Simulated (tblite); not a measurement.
**Geometry relaxation of C5H11NO**

- system: C5H11NO
- method: GFN2-xTB geometry optimisation, gas phase (tblite 0.8.0)

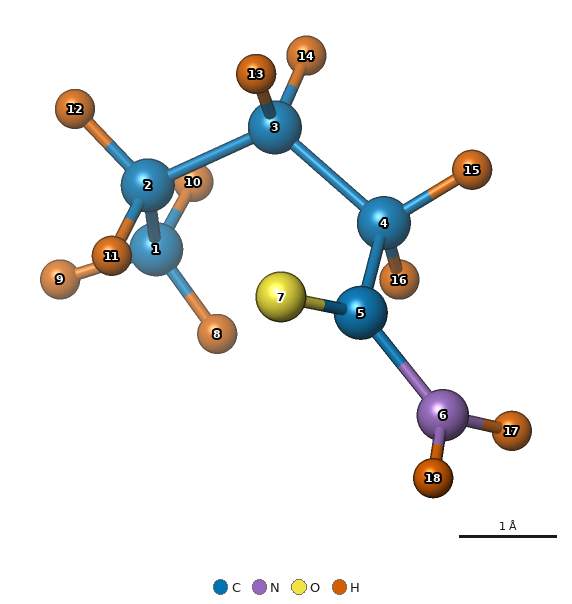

The structure as given in the input (ball-and-stick view, seen at a tilt; atoms are numbered from 1 in the order of the input).

Input
```
{"job": {"xc": "GFN2-xTB", "basis": "xTB", "kind": "relax"}, "charge": 0, "multiplicity": 1}
C     -2.056700    -0.445100    -0.705800
C     -1.473500     0.014500     0.609300
C     -0.385100     1.088900     0.473800
C      0.851500     0.663800    -0.306400
C      1.689800    -0.368600     0.446900
N      2.641900    -0.964800    -0.331900
O      1.578400    -0.641000     1.622600
H     -1.323400    -0.967100    -1.312700
H     -2.894700    -1.131200    -0.524200
H     -2.449400     0.408800    -1.272900
H     -1.070400    -0.860900     1.149600
H     -2.280000     0.409000     1.244400
H     -0.110500     1.436300     1.481900
H     -0.829700     1.958000    -0.042000
H      1.488800     1.541900    -0.455400
H      0.587000     0.270500    -1.275500
H      2.783900    -0.751500    -1.304400
H      3.243300    -1.655200     0.113800
```

The first line tells a small driver script what to run in tblite; the rest is the geometry in Å.

Launch command:
```bash
OMP_NUM_THREADS=1 python <driver script> task.json out
```

Output
```
step      E/eV     max force
  0    -634.27685    0.814
  1    -634.30348    0.303
  2    -634.30663    0.185
  3    -634.30875    0.143
  4    -634.31064    0.134
  5    -634.31215    0.116
  6    -634.31335    0.094
  7    -634.31426    0.071
  8    -634.31495    0.075
  9    -634.31548    0.063
 10    -634.31602    0.056
 11    -634.31659    0.065
 12    -634.31709    0.058
 13    -634.31744    0.054
 14    -634.31771    0.040
 15    -634.31793    0.039
 16    -634.31793    0.039
 17    -634.31803    0.026
 18    -634.31818    0.029
 19    -634.31824    0.041
 20    -634.31835    0.026
 21    -634.31844    0.033
 22    -634.31855    0.026
 23    -634.31864    0.025
 24    -634.31875    0.027
 25    -634.31885    0.030
 26    -634.31895    0.031
 27    -634.31903    0.027
 28    -634.31910    0.020
 29    -634.31917    0.021
 30    -634.31925    0.023
 31    -634.31933    0.022
 32    -634.31940    0.020
 33    -634.31945    0.016
 34    -634.31949    0.015
 35    -634.31953    0.013
 36    -634.31955    0.014
 37    -634.31958    0.014
 38    -634.31961    0.016
 39    -634.31964    0.015
 40    -634.31967    0.011
 41    -634.31969    0.009
 42    -634.31972    0.015
 43    -634.31975    0.018
 44    -634.31978    0.014
 45    -634.31981    0.014
 46    -634.31985    0.015
 47    -634.31989    0.019
 48    -634.31997    0.030
 49    -634.32009    0.040
 50    -634.32023    0.037
 51    -634.32035    0.025
 52    -634.32043    0.024
 53    -634.32049    0.022
 54    -634.32055    0.021
 55    -634.32059    0.017
 56    -634.32062    0.015
 57    -634.32065    0.015
 58    -634.32067    0.014
 59    -634.32070    0.017
 60    -634.32073    0.017
 61    -634.32078    0.018
 62    -634.32086    0.020
 63    -634.32094    0.021
 64    -634.32103    0.024
 65    -634.32113    0.022
 66    -634.32124    0.025
 67    -634.32133    0.025
 68    -634.32143    0.021
 69    -634.32151    0.019
 70    -634.32157    0.014
 71    -634.32159    0.022
 72    -634.32163    0.013
 73    -634.32165    0.012
 74    -634.32172    0.013
 75    -634.32173    0.012
 76    -634.32177    0.010
 77    -634.32179    0.009
 78    -634.32181    0.009
 79    -634.32183    0.011
 80    -634.32186    0.013
 81    -634.32189    0.012
 82    -634.32192    0.012
 83    -634.32194    0.010
 84    -634.32195    0.010
 85    -634.32197    0.014
 86    -634.32199    0.010
 87    -634.32201    0.011
 88    -634.32202    0.009
 89    -634.32203    0.010
 90    -634.32205    0.010
 91    -634.32206    0.011
 92    -634.32208    0.009
 93    -634.32210    0.011
 94    -634.32212    0.016
 95    -634.32215    0.018
 96    -634.32219    0.015
 97    -634.32222    0.012
 98    -634.32225    0.013
 99    -634.32228    0.013
100    -634.32231    0.011
101    -634.32233    0.015
102    -634.32234    0.013
103    -634.32236    0.016
104    -634.32238    0.010
105    -634.32240    0.008
106    -634.32241    0.008
107    -634.32244    0.009
108    -634.32245    0.009
109    -634.32246    0.009
110    -634.32248    0.007
111    -634.32249    0.008
112    -634.32249    0.008
113    -634.32250    0.005
114    -634.32250    0.003
```

Trajectory as extended XYZ (Å, eV, eV/Å), 12 frames, from step=0 to step=114
```
18
Properties=species:S:1:pos:R:3:forces:R:3 step=0 energy=-634.27685
C    -2.0567   -0.4451   -0.7058   -0.5680   0.0170  -0.3190
C    -1.4735    0.0145    0.6093    0.2890  -0.2750   0.7090
C    -0.3851    1.0889    0.4738   -0.5840   0.4580   0.0880
C     0.8515    0.6638   -0.3064    0.3100  -0.0630   0.6320
C     1.6898   -0.3686    0.4469    0.1860  -0.0750  -0.0410
N     2.6419   -0.9648   -0.3319   -0.0060  -0.2000   0.4320
O     1.5784   -0.6410    1.6226   -0.0370   0.1150  -0.4030
H    -1.3234   -0.9671   -1.3127    0.0140   0.0010  -0.0380
H    -2.8947   -1.1312   -0.5242    0.2510   0.1560  -0.0680
H    -2.4494    0.4088   -1.2729    0.1400  -0.2040   0.0780
H    -1.0704   -0.8609    1.1496    0.0220   0.3350  -0.2080
H    -2.2800    0.4090    1.2444    0.1730   0.0470  -0.1820
H    -0.1105    1.4363    1.4819    0.1050  -0.2540  -0.2960
H    -0.8297    1.9580   -0.0420    0.0950  -0.2080   0.0860
H     1.4888    1.5419   -0.4554    0.0060  -0.0590  -0.0240
H     0.5870    0.2705   -1.2755   -0.1070  -0.1160  -0.3020
H     2.7839   -0.7515   -1.3044   -0.0520  -0.0050   0.1240
H     3.2433   -1.6552    0.1138   -0.2390   0.3310  -0.2670
18
Properties=species:S:1:pos:R:3:forces:R:3 step=10 energy=-634.31602
C    -2.0631   -0.4463   -0.7091    0.0160   0.0100   0.0080
C    -1.4627    0.0099    0.6171    0.0090  -0.0220  -0.0070
C    -0.3978    1.0966    0.4691    0.0000  -0.0100  -0.0150
C     0.8503    0.6583   -0.2979   -0.0280   0.0210  -0.0040
C     1.6811   -0.3710    0.4530   -0.0200   0.0500  -0.0130
N     2.6230   -0.9698   -0.3211   -0.0230  -0.0180   0.0200
O     1.5595   -0.6343    1.6263   -0.0150  -0.0020  -0.0360
H    -1.3268   -0.9649   -1.3192   -0.0130   0.0010   0.0040
H    -2.8909   -1.1303   -0.5321    0.0280   0.0190   0.0020
H    -2.4396    0.4071   -1.2714    0.0060  -0.0140   0.0080
H    -1.0270   -0.8403    1.1422   -0.0040  -0.0270  -0.0130
H    -2.2631    0.4133    1.2423    0.0100  -0.0320   0.0080
H    -0.0875    1.4062    1.4684   -0.0050   0.0290  -0.0090
H    -0.8393    1.9561   -0.0417    0.0330   0.0250   0.0190
H     1.4909    1.5332   -0.4515   -0.0040  -0.0500  -0.0260
H     0.5812    0.2623   -1.2790    0.0250   0.0140   0.0240
H     2.7619   -0.7398   -1.2884   -0.0300   0.0160   0.0160
H     3.2412   -1.6400    0.1039    0.0140  -0.0110   0.0130
18
Properties=species:S:1:pos:R:3:forces:R:3 step=20 energy=-634.31835
C    -2.0583   -0.4455   -0.7094    0.0060   0.0080  -0.0010
C    -1.4548    0.0068    0.6159    0.0120  -0.0060   0.0010
C    -0.3960    1.1005    0.4684   -0.0060   0.0030  -0.0040
C     0.8484    0.6602   -0.3015   -0.0200   0.0130   0.0040
C     1.6711   -0.3697    0.4556   -0.0020   0.0260  -0.0020
N     2.6086   -0.9757   -0.3174   -0.0020  -0.0110   0.0040
O     1.5436   -0.6302    1.6287    0.0000   0.0000  -0.0260
H    -1.3260   -0.9652   -1.3226   -0.0010   0.0000   0.0010
H    -2.8860   -1.1284   -0.5298    0.0110   0.0110  -0.0030
H    -2.4347    0.4087   -1.2696   -0.0050  -0.0030   0.0020
H    -1.0127   -0.8463    1.1313    0.0100  -0.0060  -0.0060
H    -2.2550    0.3977    1.2490    0.0120  -0.0110   0.0040
H    -0.0826    1.4101    1.4671   -0.0070   0.0080  -0.0110
H    -0.8364    1.9635   -0.0376    0.0030  -0.0020   0.0070
H     1.4954    1.5283   -0.4630   -0.0100  -0.0180  -0.0040
H     0.5794    0.2600   -1.2802    0.0000   0.0060   0.0140
H     2.7490   -0.7331   -1.2812   -0.0030   0.0000   0.0040
H     3.2382   -1.6354    0.1073    0.0020  -0.0180   0.0160
18
Properties=species:S:1:pos:R:3:forces:R:3 step=31 energy=-634.31933
C    -2.0536   -0.4426   -0.7097    0.0020   0.0030   0.0030
C    -1.4447    0.0020    0.6160   -0.0080  -0.0090   0.0030
C    -0.3970    1.1056    0.4684   -0.0170  -0.0060   0.0030
C     0.8447    0.6656   -0.3046    0.0070  -0.0070   0.0120
C     1.6657   -0.3651    0.4537    0.0210   0.0030  -0.0050
N     2.6014   -0.9813   -0.3140   -0.0020  -0.0030  -0.0040
O     1.5369   -0.6246    1.6269   -0.0150   0.0120  -0.0040
H    -1.3238   -0.9600   -1.3280   -0.0050   0.0000   0.0010
H    -2.8813   -1.1252   -0.5310    0.0060   0.0000  -0.0010
H    -2.4316    0.4140   -1.2649   -0.0040   0.0060   0.0040
H    -0.9899   -0.8523    1.1180    0.0080  -0.0060   0.0000
H    -2.2425    0.3768    1.2611    0.0000   0.0000  -0.0030
H    -0.0867    1.4214    1.4660    0.0150  -0.0120  -0.0080
H    -0.8440    1.9648   -0.0370   -0.0060   0.0070  -0.0140
H     1.4914    1.5315   -0.4728    0.0080  -0.0010  -0.0020
H     0.5698    0.2615   -1.2800    0.0090   0.0070   0.0080
H     2.7546   -0.7407   -1.2767   -0.0100  -0.0020   0.0130
H     3.2217   -1.6450    0.1198   -0.0090   0.0060  -0.0050
18
Properties=species:S:1:pos:R:3:forces:R:3 step=41 energy=-634.31969
C    -2.0528   -0.4413   -0.7092   -0.0040  -0.0020  -0.0030
C    -1.4390   -0.0031    0.6157   -0.0030  -0.0040   0.0010
C    -0.3971    1.1055    0.4654   -0.0040   0.0010   0.0000
C     0.8462    0.6695   -0.3072    0.0010  -0.0040   0.0060
C     1.6633   -0.3604    0.4553    0.0060  -0.0020   0.0050
N     2.5948   -0.9847   -0.3100    0.0010  -0.0020  -0.0040
O     1.5305   -0.6141    1.6293    0.0040   0.0040   0.0050
H    -1.3250   -0.9547   -1.3330   -0.0030   0.0040  -0.0080
H    -2.8793   -1.1255   -0.5320    0.0000  -0.0060   0.0040
H    -2.4340    0.4189   -1.2567   -0.0020   0.0000  -0.0040
H    -0.9775   -0.8576    1.1111    0.0050  -0.0060  -0.0020
H    -2.2352    0.3646    1.2666    0.0010   0.0080   0.0040
H    -0.0830    1.4216    1.4615   -0.0030   0.0030   0.0010
H    -0.8490    1.9618   -0.0407   -0.0010   0.0070  -0.0020
H     1.4934    1.5356   -0.4742   -0.0040  -0.0030   0.0020
H     0.5745    0.2642   -1.2828    0.0050   0.0070   0.0000
H     2.7481   -0.7440   -1.2721    0.0020  -0.0060  -0.0070
H     3.2123   -1.6502    0.1241    0.0000   0.0000   0.0020
18
Properties=species:S:1:pos:R:3:forces:R:3 step=51 energy=-634.32035
C    -2.0615   -0.4383   -0.7118   -0.0080  -0.0080  -0.0070
C    -1.4300   -0.0117    0.6087   -0.0010  -0.0080  -0.0070
C    -0.3984    1.1058    0.4577    0.0020   0.0000   0.0070
C     0.8549    0.6796   -0.3042    0.0020  -0.0080   0.0020
C     1.6690   -0.3499    0.4626    0.0190   0.0110   0.0090
N     2.5830   -0.9989   -0.3034   -0.0030  -0.0020  -0.0050
O     1.5506   -0.5808    1.6429   -0.0040   0.0020   0.0020
H    -1.3400   -0.9313   -1.3592    0.0180   0.0150   0.0060
H    -2.8720   -1.1397   -0.5291   -0.0160   0.0000   0.0030
H    -2.4666    0.4230   -1.2399   -0.0050   0.0020   0.0070
H    -0.9562   -0.8707    1.0847    0.0060   0.0010   0.0080
H    -2.2158    0.3443    1.2788   -0.0100  -0.0130  -0.0190
H    -0.0928    1.4282    1.4541    0.0020   0.0110   0.0110
H    -0.8572    1.9555   -0.0535    0.0100   0.0050  -0.0010
H     1.4997    1.5506   -0.4553   -0.0040  -0.0100  -0.0070
H     0.5969    0.2807   -1.2858   -0.0010   0.0020  -0.0040
H     2.7284   -0.7774   -1.2714   -0.0030  -0.0030  -0.0080
H     3.1992   -1.6629    0.1352   -0.0050   0.0030   0.0030
18
Properties=species:S:1:pos:R:3:forces:R:3 step=62 energy=-634.32086
C    -2.0665   -0.4351   -0.7154   -0.0070  -0.0010  -0.0080
C    -1.4221   -0.0210    0.6024    0.0100   0.0050  -0.0050
C    -0.3993    1.1061    0.4542    0.0100   0.0040  -0.0050
C     0.8618    0.6871   -0.3009   -0.0070   0.0050   0.0010
C     1.6780   -0.3367    0.4710   -0.0090   0.0030   0.0060
N     2.5704   -1.0121   -0.2967    0.0020  -0.0020  -0.0060
O     1.5762   -0.5441    1.6572   -0.0030   0.0090   0.0100
H    -1.3466   -0.8981   -1.3858    0.0170   0.0070   0.0010
H    -2.8602   -1.1552   -0.5321   -0.0080  -0.0110  -0.0040
H    -2.4991    0.4286   -1.2165   -0.0030   0.0080  -0.0070
H    -0.9359   -0.8815    1.0633    0.0000   0.0040   0.0050
H    -2.2072    0.3171    1.2824    0.0110   0.0080   0.0010
H    -0.1020    1.4362    1.4509    0.0050  -0.0080  -0.0010
H    -0.8588    1.9517   -0.0638   -0.0080  -0.0100   0.0090
H     1.5028    1.5618   -0.4479   -0.0080  -0.0060   0.0030
H     0.6129    0.2898   -1.2859   -0.0080  -0.0090   0.0110
H     2.7024   -0.8135   -1.2712   -0.0020   0.0020  -0.0200
H     3.1846   -1.6749    0.1458    0.0080  -0.0080   0.0080
18
Properties=species:S:1:pos:R:3:forces:R:3 step=72 energy=-634.32163
C    -2.0649   -0.4265   -0.7244   -0.0040  -0.0010   0.0050
C    -1.4142   -0.0300    0.5960    0.0000   0.0060  -0.0020
C    -0.3995    1.1048    0.4548    0.0020   0.0030  -0.0010
C     0.8640    0.6911   -0.2977   -0.0010   0.0010   0.0000
C     1.6900   -0.3172    0.4843   -0.0060  -0.0050  -0.0100
N     2.5524   -1.0271   -0.2870    0.0040  -0.0070  -0.0020
O     1.6191   -0.4843    1.6790    0.0020   0.0060   0.0080
H    -1.3382   -0.8368   -1.4213    0.0060  -0.0050   0.0030
H    -2.8274   -1.1825   -0.5537   -0.0060  -0.0110  -0.0010
H    -2.5387    0.4359   -1.1893    0.0010   0.0090  -0.0070
H    -0.9193   -0.8938    1.0421   -0.0060   0.0020  -0.0050
H    -2.1961    0.2948    1.2858    0.0010  -0.0050   0.0040
H    -0.1057    1.4352    1.4523    0.0050  -0.0080   0.0020
H    -0.8656    1.9465   -0.0628    0.0020   0.0050   0.0050
H     1.4971    1.5694   -0.4538   -0.0040   0.0000  -0.0060
H     0.6157    0.2791   -1.2765    0.0040   0.0080   0.0010
H     2.6532   -0.8650   -1.2722   -0.0030   0.0010  -0.0090
H     3.1694   -1.6875    0.1555    0.0030   0.0010   0.0130
18
Properties=species:S:1:pos:R:3:forces:R:3 step=82 energy=-634.32192
C    -2.0657   -0.4236   -0.7284    0.0030  -0.0010   0.0040
C    -1.4130   -0.0327    0.5927   -0.0010  -0.0020   0.0020
C    -0.3989    1.1035    0.4560   -0.0060  -0.0010   0.0100
C     0.8636    0.6936   -0.2999    0.0000  -0.0010   0.0020
C     1.6934   -0.3084    0.4859    0.0060  -0.0040  -0.0070
N     2.5424   -1.0365   -0.2834    0.0030  -0.0020   0.0030
O     1.6366   -0.4548    1.6842    0.0030   0.0030   0.0000
H    -1.3352   -0.8195   -1.4297   -0.0030  -0.0030  -0.0050
H    -2.8181   -1.1910   -0.5624   -0.0070   0.0010   0.0000
H    -2.5503    0.4376   -1.1846    0.0030   0.0010  -0.0020
H    -0.9159   -0.8996    1.0308    0.0030   0.0050  -0.0030
H    -2.1927    0.2844    1.2889    0.0030   0.0030  -0.0090
H    -0.1016    1.4249    1.4552    0.0030   0.0000   0.0100
H    -0.8639    1.9509   -0.0530   -0.0090  -0.0050  -0.0010
H     1.4931    1.5741   -0.4573    0.0020   0.0030  -0.0060
H     0.6163    0.2803   -1.2781    0.0020   0.0010  -0.0020
H     2.6351   -0.8906   -1.2721   -0.0040   0.0020   0.0010
H     3.1660   -1.6861    0.1662   -0.0020  -0.0020   0.0030
18
Properties=species:S:1:pos:R:3:forces:R:3 step=93 energy=-634.32210
C    -2.0664   -0.4215   -0.7325   -0.0020  -0.0020  -0.0080
C    -1.4076   -0.0393    0.5881   -0.0050  -0.0010  -0.0010
C    -0.3983    1.1015    0.4575    0.0000   0.0020   0.0030
C     0.8658    0.6993   -0.3008   -0.0050   0.0040  -0.0010
C     1.7002   -0.2965    0.4885   -0.0060   0.0030  -0.0010
N     2.5332   -1.0451   -0.2780    0.0020   0.0030  -0.0020
O     1.6583   -0.4220    1.6900    0.0030   0.0050   0.0010
H    -1.3401   -0.8077   -1.4436    0.0050  -0.0040   0.0000
H    -2.8148   -1.1935   -0.5687   -0.0020   0.0050   0.0010
H    -2.5577    0.4418   -1.1776    0.0040   0.0000   0.0010
H    -0.9063   -0.9074    1.0183    0.0010  -0.0040  -0.0030
H    -2.1862    0.2710    1.2879   -0.0050   0.0000   0.0100
H    -0.1006    1.4171    1.4585    0.0010   0.0030   0.0070
H    -0.8694    1.9496   -0.0446    0.0070  -0.0030  -0.0070
H     1.4902    1.5831   -0.4604   -0.0010   0.0010   0.0040
H     0.6195    0.2846   -1.2786    0.0030  -0.0080   0.0010
H     2.6148   -0.9179   -1.2702   -0.0010  -0.0010  -0.0010
H     3.1567   -1.6908    0.1772    0.0020  -0.0040  -0.0040
18
Properties=species:S:1:pos:R:3:forces:R:3 step=103 energy=-634.32236
C    -2.0665   -0.4176   -0.7394   -0.0020  -0.0050  -0.0080
C    -1.4041   -0.0490    0.5831    0.0020   0.0010  -0.0020
C    -0.3988    1.0963    0.4618    0.0060   0.0090  -0.0060
C     0.8670    0.7052   -0.2997   -0.0020   0.0050  -0.0030
C     1.7132   -0.2768    0.4937   -0.0120   0.0030  -0.0050
N     2.5232   -1.0507   -0.2718   -0.0010  -0.0060   0.0020
O     1.6971   -0.3703    1.6987    0.0080  -0.0060   0.0130
H    -1.3431   -0.8038   -1.4534    0.0060   0.0000  -0.0040
H    -2.8196   -1.1861   -0.5807   -0.0030   0.0020   0.0020
H    -2.5528    0.4515   -1.1786    0.0040   0.0010   0.0040
H    -0.8979   -0.9209    0.9998    0.0020  -0.0080   0.0040
H    -2.1801    0.2500    1.2904   -0.0070   0.0010   0.0070
H    -0.1015    1.4059    1.4650    0.0000   0.0010   0.0010
H    -0.8722    1.9461   -0.0346   -0.0050   0.0040  -0.0040
H     1.4806    1.5957   -0.4640    0.0010  -0.0020   0.0030
H     0.6234    0.2827   -1.2749   -0.0030   0.0000   0.0020
H     2.5797   -0.9533   -1.2690   -0.0030  -0.0020  -0.0040
H     3.1436   -1.6987    0.1845    0.0090   0.0030  -0.0010
18
Properties=species:S:1:pos:R:3:forces:R:3 step=114 energy=-634.32250
C    -2.0650   -0.4170   -0.7424    0.0010  -0.0010  -0.0010
C    -1.4045   -0.0514    0.5823    0.0010   0.0000   0.0010
C    -0.4000    1.0953    0.4642    0.0010   0.0000  -0.0010
C     0.8661    0.7055   -0.2973    0.0000   0.0010  -0.0010
C     1.7171   -0.2730    0.4957   -0.0010   0.0010   0.0010
N     2.5175   -1.0550   -0.2721   -0.0020   0.0010  -0.0010
O     1.7146   -0.3561    1.7017    0.0000  -0.0010  -0.0010
H    -1.3420   -0.8093   -1.4536    0.0030   0.0000   0.0000
H    -2.8249   -1.1790   -0.5854    0.0000   0.0000   0.0010
H    -2.5427    0.4558   -1.1836    0.0010   0.0000   0.0000
H    -0.8988   -0.9246    0.9976    0.0020   0.0010   0.0010
H    -2.1818    0.2456    1.2895   -0.0020   0.0000   0.0010
H    -0.1036    1.4039    1.4680   -0.0010  -0.0010  -0.0010
H    -0.8743    1.9453   -0.0315    0.0010  -0.0020   0.0000
H     1.4783    1.5969   -0.4622   -0.0010   0.0010   0.0000
H     0.6224    0.2818   -1.2717   -0.0010   0.0010  -0.0010
H     2.5638   -0.9651   -1.2707   -0.0020   0.0000   0.0020
H     3.1490   -1.6934    0.1826   -0.0010  -0.0010   0.0000
```

Summary

| quantity | value |
| --- | --- |
| outcome | converged |
| total energy | −634.3225 eV |
| hardware | 1 CPU thread, shared host |
| wall time | 0.54 s |
| peak memory | 0.18 GiB |

Hardware used: one thread of Arm Neoverse V1. The machine was shared with other jobs.
